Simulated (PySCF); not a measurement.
**SiN3H13O: geometry relaxation**

SiN3H13O, SMILES O[SiH3].N.N.N, computed with PBE0-D3(BJ)/def2-SVPD geometry optimisation, gas phase (PySCF 2.14.0).

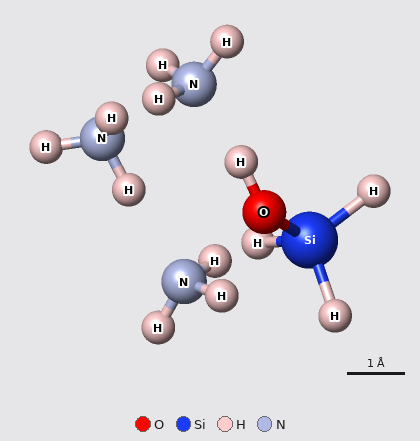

The structure as given in the input (ball-and-stick view, seen at a tilt).

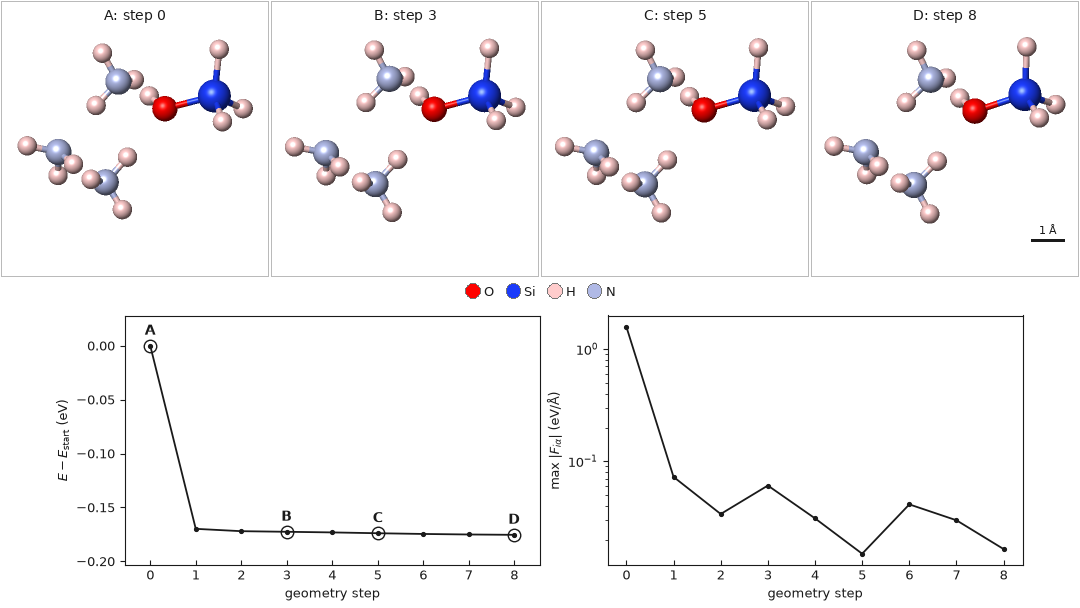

Frames of the relaxation (ball-and-stick view, seen at a tilt) above the curves, on which the letters mark them (steps are counted from 0).

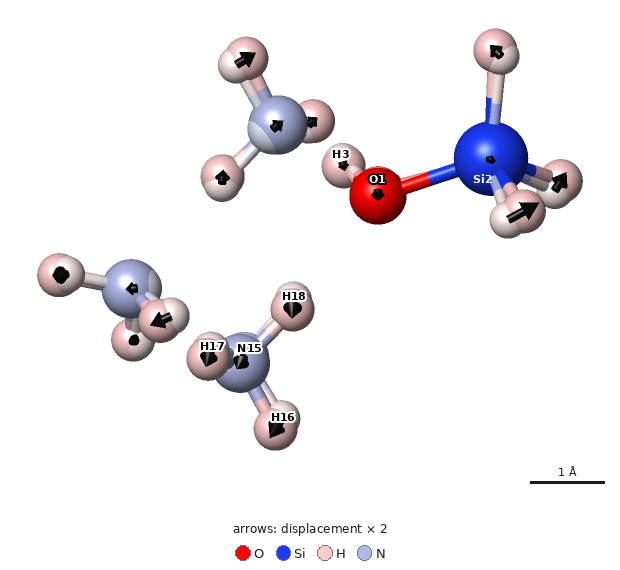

Start (faint) and end (solid) with the displacements as black arrows, magnified 2 times (ball-and-stick view, seen at a tilt). The two geometries are laid on each other by the best rigid fit. The energy falls by 0.175 eV in 8 geometry steps. The largest force component goes from 1.6 to 0.017 eV/Å. The atom that moves furthest after the best rigid fit is H5 (0.24 Å). Largest moves by element: H 0.24 Å, N 0.13 Å, O 0.08 Å, Si 0.05 Å. Among the contacts that change: Si2–H4 1.457 → 1.498 Å, O1–Si2 1.627 → 1.661 Å, N15–H16 0.989 → 1.016 Å, Si2–H6 1.473 → 1.498 Å. Among the angles that change: Si2–O1–H3 123.5° → 118.1°, O1–Si2–H5 103.3° → 107.4°, O1–Si2–H4 109.1° → 112.0°. (Atoms are counted from 1 in the order of the input.)

The input and output of the run follow.

Input:
```
{"job": {"xc": "PBE0", "basis": "def2-SVPD", "d3": "d3bj", "grid": 2, "kind": "geom", "shake": 0.01}, "charge": 0, "multiplicity": 1, "parts": [{"atoms": "0-5", "charge": 0, "multiplicity": 1}, {"atoms": "6-9", "charge": 0, "multiplicity": 1}, {"atoms": "10-13", "charge": 0, "multiplicity": 1}, {"atoms": "14-17", "charge": 0, "multiplicity": 1}]}
O      0.241432     0.629331    -0.773120
Si    -1.337387     0.266293    -0.622983
H      0.737417     1.183873    -0.124382
H     -1.530589    -0.528629     0.582158
H     -1.619917    -0.519183    -1.832130
H     -2.182587     1.471333    -0.567321
N      1.777545     1.989818     0.867417
H      1.752589     3.001511     0.742323
H      2.692009     1.663890     0.585046
H      1.654847     1.784317     1.861746
N      4.238925     0.952061    -0.149011
H      4.811120     0.298871     0.381458
H      4.861359     1.580625    -0.653168
H      3.726465     0.420877    -0.864771
N      2.604453    -0.498759    -2.128087
H      2.548935    -1.485862    -2.119181
H      2.624181    -0.178600    -3.099220
H      1.731957    -0.133631    -1.717457
```

The first line tells a small driver script what to run in PySCF; the rest is the geometry in Å.

Launch command:
```bash
OMP_NUM_THREADS=1 python <driver script> task.json out
```

What the program printed:
```
step   0  E = -536.20151820  max force = 0.030689
step   1  E = -536.20775918  max force = 0.001411
step   2  E = -536.20783926  max force = 0.000659
step   3  E = -536.20785982  max force = 0.001183
step   4  E = -536.20788118  max force = 0.000603
step   5  E = -536.20790928  max force = 0.000292
step   6  E = -536.20793379  max force = 0.000803
step   7  E = -536.20795195  max force = 0.000579
step   8  E = -536.20796357  max force = 0.000321
optimisation converged
```

Trajectory as extended XYZ (Å, eV, eV/Å), 9 frames, from step=0 to step=8:
```
18
Properties=species:S:1:pos:R:3:forces:R:3 step=0 energy=-14590.78650
O     0.2414    0.6293   -0.7731    0.6772  -0.1080  -0.7833
Si   -1.3374    0.2663   -0.6230   -0.1342  -0.0206  -0.2841
H     0.7374    1.1839   -0.1244    0.4317   0.4447   0.6176
H    -1.5306   -0.5286    0.5822   -0.3594  -0.4470   0.6323
H    -1.6199   -0.5192   -1.8321   -0.3758  -0.2762  -0.2909
H    -2.1826    1.4713   -0.5673   -0.3545   0.3178   0.0288
N     1.7775    1.9898    0.8674   -1.1643   0.5395   0.6075
H     1.7526    3.0015    0.7423   -0.0108  -0.1670   0.1440
H     2.6920    1.6639    0.5850    0.9880  -0.2766  -0.1838
H     1.6548    1.7843    1.8618    0.0545   0.1716  -0.2908
N     4.2389    0.9521   -0.1490    0.2751   0.1603   0.0294
H     4.8111    0.2989    0.3815    0.0065   0.0880  -0.1134
H     4.8614    1.5806   -0.6532    0.0498  -0.0856   0.1535
H     3.7265    0.4209   -0.8648    0.0572  -0.2403  -0.1144
N     2.6044   -0.4988   -2.1281   -0.2614   1.5781  -0.2091
H     2.5489   -1.4859   -2.1192   -0.0531  -1.2913  -0.0967
H     2.6242   -0.1786   -3.0992    0.0243  -0.2288   0.2786
H     1.7320   -0.1336   -1.7175    0.1492  -0.1585  -0.1252
18
Properties=species:S:1:pos:R:3:forces:R:3 step=1 energy=-14590.95632
O     0.2571    0.6304   -0.7882   -0.0325  -0.0312  -0.0079
Si   -1.3520    0.2515   -0.6277   -0.0220   0.0615   0.0244
H     0.7382    1.1841   -0.0943   -0.0468  -0.0148  -0.0217
H    -1.6253   -0.5575    0.6024    0.0189  -0.0003   0.0211
H    -1.7570   -0.5564   -1.8178    0.0636   0.0319   0.0118
H    -2.2175    1.4743   -0.5625    0.0299  -0.0169  -0.0041
N     1.7327    2.0540    0.9494    0.0609  -0.0726  -0.0685
H     1.6908    3.0623    0.8344   -0.0242   0.0219   0.0093
H     2.6844    1.7481    0.6785   -0.0476   0.0065  -0.0040
H     1.6166    1.8582    1.9389   -0.0163   0.0107   0.0419
N     4.3218    0.9584   -0.1499   -0.0162  -0.0373  -0.0135
H     4.8873    0.3179    0.4007    0.0023   0.0203   0.0032
H     4.9669    1.5918   -0.6141    0.0087  -0.0003   0.0076
H     3.8609    0.4023   -0.8845   -0.0100   0.0158  -0.0093
N     2.5844   -0.5383   -2.2288    0.0538  -0.0650   0.0305
H     2.5475   -1.5539   -2.2210    0.0124   0.0153   0.0000
H     2.6007   -0.2544   -3.2029    0.0044   0.0204  -0.0495
H     1.7065   -0.2000   -1.8264   -0.0394   0.0341   0.0287
18
Properties=species:S:1:pos:R:3:forces:R:3 step=2 energy=-14590.95850
O     0.2554    0.6316   -0.7868   -0.0033  -0.0212  -0.0339
Si   -1.3524    0.2592   -0.6193   -0.0082   0.0048   0.0016
H     0.7346    1.1875   -0.0948    0.0013  -0.0079   0.0140
H    -1.6215   -0.5500    0.6126    0.0044   0.0119   0.0093
H    -1.7443   -0.5470   -1.8123    0.0050   0.0031  -0.0003
H    -2.2144    1.4824   -0.5584    0.0041   0.0053   0.0079
N     1.7281    2.0450    0.9449    0.0127   0.0130   0.0082
H     1.6806    3.0538    0.8302   -0.0109  -0.0047   0.0003
H     2.6797    1.7434    0.6724   -0.0087  -0.0070  -0.0055
H     1.6137    1.8529    1.9363   -0.0033  -0.0022  -0.0013
N     4.3181    0.9569   -0.1533    0.0003  -0.0004  -0.0042
H     4.8824    0.3170    0.3992   -0.0085   0.0028  -0.0016
H     4.9657    1.5912   -0.6128    0.0001   0.0020   0.0042
H     3.8580    0.4041   -0.8909    0.0013  -0.0047  -0.0056
N     2.5913   -0.5387   -2.2271    0.0027  -0.0001   0.0014
H     2.5529   -1.5540   -2.2200    0.0042   0.0052   0.0013
H     2.6063   -0.2531   -3.2021    0.0008   0.0008   0.0058
H     1.7143   -0.1968   -1.8219    0.0060  -0.0008  -0.0016
18
Properties=species:S:1:pos:R:3:forces:R:3 step=3 energy=-14590.95906
O     0.2553    0.6229   -0.7936    0.0608   0.0165   0.0018
Si   -1.3535    0.2630   -0.6166   -0.0140  -0.0188   0.0031
H     0.7385    1.1744   -0.1009   -0.0240   0.0025   0.0013
H    -1.6185   -0.5418    0.6192   -0.0042   0.0114   0.0020
H    -1.7484   -0.5420   -1.8086   -0.0196  -0.0045  -0.0003
H    -2.2077    1.4909   -0.5532    0.0006   0.0101   0.0057
N     1.7250    2.0431    0.9450   -0.0119  -0.0012   0.0068
H     1.6741    3.0519    0.8306   -0.0054  -0.0138  -0.0054
H     2.6752    1.7416    0.6687    0.0078   0.0022   0.0041
H     1.6122    1.8506    1.9367    0.0036  -0.0046  -0.0136
N     4.3149    0.9563   -0.1568    0.0048   0.0140   0.0016
H     4.8765    0.3165    0.3982   -0.0073  -0.0043   0.0010
H     4.9649    1.5915   -0.6116   -0.0029   0.0023   0.0026
H     3.8582    0.4043   -0.8972    0.0023  -0.0089  -0.0057
N     2.5965   -0.5374   -2.2250   -0.0046   0.0146  -0.0099
H     2.5583   -1.5526   -2.2184    0.0023  -0.0017   0.0020
H     2.6104   -0.2511   -3.1999    0.0018  -0.0029   0.0138
H     1.7195   -0.1956   -1.8190    0.0100  -0.0131  -0.0108
18
Properties=species:S:1:pos:R:3:forces:R:3 step=4 energy=-14590.95964
O     0.2576    0.6193   -0.7959    0.0310   0.0030  -0.0119
Si   -1.3529    0.2681   -0.6131   -0.0070  -0.0151   0.0048
H     0.7377    1.1705   -0.1012    0.0067   0.0089   0.0063
H    -1.6159   -0.5296    0.6276   -0.0090   0.0030  -0.0020
H    -1.7564   -0.5371   -1.8022   -0.0226  -0.0036   0.0059
H    -2.1986    1.5018   -0.5469   -0.0039   0.0093  -0.0008
N     1.7216    2.0369    0.9431   -0.0222   0.0102   0.0166
H     1.6644    3.0452    0.8281    0.0000  -0.0095  -0.0051
H     2.6727    1.7397    0.6657    0.0146  -0.0015  -0.0021
H     1.6104    1.8442    1.9348    0.0040  -0.0062  -0.0082
N     4.3113    0.9567   -0.1601    0.0084   0.0158   0.0042
H     4.8692    0.3166    0.3981   -0.0024  -0.0050   0.0036
H     4.9642    1.5930   -0.6094   -0.0022   0.0010   0.0016
H     3.8597    0.4047   -0.9038   -0.0017  -0.0037  -0.0021
N     2.6023   -0.5364   -2.2241   -0.0063   0.0096  -0.0113
H     2.5663   -1.5515   -2.2180    0.0046  -0.0069  -0.0001
H     2.6156   -0.2495   -3.1987    0.0040  -0.0026   0.0038
H     1.7239   -0.1974   -1.8191    0.0039  -0.0068  -0.0033
18
Properties=species:S:1:pos:R:3:forces:R:3 step=5 energy=-14590.96041
O     0.2608    0.6100   -0.8040   -0.0117  -0.0080  -0.0135
Si   -1.3532    0.2774   -0.6060    0.0089   0.0073   0.0055
H     0.7416    1.1616   -0.1097    0.0104  -0.0007   0.0150
H    -1.6151   -0.5074    0.6429   -0.0056  -0.0058  -0.0040
H    -1.7806   -0.5285   -1.7866   -0.0137  -0.0018   0.0096
H    -2.1819    1.5228   -0.5365   -0.0019   0.0040  -0.0073
N     1.7150    2.0262    0.9418   -0.0136   0.0081  -0.0047
H     1.6474    3.0335    0.8258    0.0056   0.0022   0.0007
H     2.6677    1.7368    0.6607    0.0127   0.0016   0.0020
H     1.6083    1.8321    1.9334   -0.0007  -0.0078   0.0012
N     4.3074    0.9604   -0.1625   -0.0014   0.0028   0.0005
H     4.8579    0.3181    0.4004    0.0028  -0.0001   0.0029
H     4.9652    1.5971   -0.6038    0.0020  -0.0006  -0.0002
H     3.8617    0.4092   -0.9111    0.0030   0.0082   0.0087
N     2.6123   -0.5365   -2.2263   -0.0044   0.0007  -0.0018
H     2.5822   -1.5518   -2.2206    0.0069  -0.0047  -0.0044
H     2.6251   -0.2483   -3.2002    0.0035  -0.0030  -0.0074
H     1.7315   -0.2033   -1.8221   -0.0026  -0.0023  -0.0026
18
Properties=species:S:1:pos:R:3:forces:R:3 step=6 energy=-14590.96107
O     0.2609    0.5955   -0.8101   -0.0413  -0.0180   0.0072
Si   -1.3574    0.2888   -0.5962    0.0152   0.0190   0.0049
H     0.7437    1.1435   -0.1135    0.0196   0.0081  -0.0099
H    -1.6196   -0.4830    0.6606   -0.0047  -0.0093  -0.0010
H    -1.8146   -0.5169   -1.7656   -0.0017  -0.0001   0.0053
H    -2.1640    1.5491   -0.5248    0.0007  -0.0014  -0.0093
N     1.7094    2.0158    0.9374   -0.0036  -0.0106  -0.0042
H     1.6311    3.0225    0.8243    0.0029   0.0106   0.0033
H     2.6652    1.7366    0.6559    0.0024   0.0016   0.0008
H     1.6042    1.8164    1.9281   -0.0015  -0.0012   0.0065
N     4.3048    0.9673   -0.1621   -0.0070  -0.0113  -0.0036
H     4.8473    0.3220    0.4053    0.0068   0.0044   0.0018
H     4.9685    1.6029   -0.5956    0.0064  -0.0005  -0.0022
H     3.8646    0.4175   -0.9153    0.0051   0.0150   0.0141
N     2.6234   -0.5383   -2.2325   -0.0035  -0.0031   0.0090
H     2.6029   -1.5540   -2.2271    0.0064  -0.0002  -0.0062
H     2.6366   -0.2492   -3.2060    0.0017  -0.0024  -0.0129
H     1.7388   -0.2134   -1.8302   -0.0041  -0.0006  -0.0036
18
Properties=species:S:1:pos:R:3:forces:R:3 step=7 energy=-14590.96157
O     0.2572    0.5822   -0.8152   -0.0298  -0.0038   0.0242
Si   -1.3637    0.2985   -0.5865    0.0141   0.0172  -0.0033
H     0.7461    1.1321   -0.1237    0.0015  -0.0101  -0.0127
H    -1.6276   -0.4634    0.6761   -0.0009  -0.0035   0.0010
H    -1.8441   -0.5079   -1.7461    0.0049  -0.0003   0.0011
H    -2.1518    1.5706   -0.5177    0.0013  -0.0026  -0.0042
N     1.7049    2.0068    0.9350    0.0080  -0.0072  -0.0177
H     1.6187    3.0132    0.8250    0.0030   0.0081   0.0064
H     2.6637    1.7364    0.6539   -0.0066   0.0021   0.0020
H     1.6007    1.8032    1.9248   -0.0063  -0.0015   0.0056
N     4.3057    0.9740   -0.1596   -0.0052  -0.0125  -0.0037
H     4.8431    0.3266    0.4104    0.0077   0.0044   0.0015
H     4.9737    1.6078   -0.5891    0.0060  -0.0002  -0.0025
H     3.8681    0.4258   -0.9150    0.0026   0.0106   0.0085
N     2.6314   -0.5402   -2.2395    0.0016  -0.0023   0.0103
H     2.6207   -1.5560   -2.2346    0.0044   0.0008  -0.0030
H     2.6456   -0.2511   -3.2130    0.0005   0.0006  -0.0113
H     1.7424   -0.2238   -1.8406   -0.0066   0.0001  -0.0021
18
Properties=species:S:1:pos:R:3:forces:R:3 step=8 energy=-14590.96188
O     0.2524    0.5716   -0.8127   -0.0154  -0.0081   0.0165
Si   -1.3703    0.3047   -0.5791    0.0083   0.0034  -0.0081
H     0.7468    1.1222   -0.1260   -0.0070  -0.0005  -0.0114
H    -1.6383   -0.4517    0.6861   -0.0018   0.0032   0.0032
H    -1.8617   -0.5020   -1.7338    0.0056   0.0006  -0.0016
H    -2.1465    1.5842   -0.5147    0.0010  -0.0007   0.0007
N     1.7019    2.0024    0.9310    0.0160  -0.0046  -0.0037
H     1.6134    3.0093    0.8265   -0.0002   0.0020   0.0018
H     2.6626    1.7367    0.6524   -0.0080   0.0021   0.0024
H     1.5955    1.7938    1.9199   -0.0041  -0.0010  -0.0007
N     4.3098    0.9784   -0.1566   -0.0010  -0.0062  -0.0005
H     4.8458    0.3304    0.4140    0.0044   0.0026  -0.0009
H     4.9795    1.6105   -0.5861    0.0021  -0.0004  -0.0018
H     3.8715    0.4313   -0.9119    0.0007   0.0019   0.0002
N     2.6351   -0.5408   -2.2448    0.0020   0.0013   0.0033
H     2.6330   -1.5567   -2.2403    0.0017   0.0020   0.0011
H     2.6508   -0.2522   -3.2188   -0.0002   0.0021  -0.0013
H     1.7420   -0.2317   -1.8496   -0.0039   0.0002   0.0006
```

Summary:

- outcome: converged
- total energy: −536.207964 hartree
- dipole moment: 2.30 D
- point group: C1
- hardware: 1 CPU thread, shared host
- wall time: 5.6 min
- peak memory: 0.91 GiB

Hardware: one thread of Arm Neoverse N1. The machine was shared with other jobs.
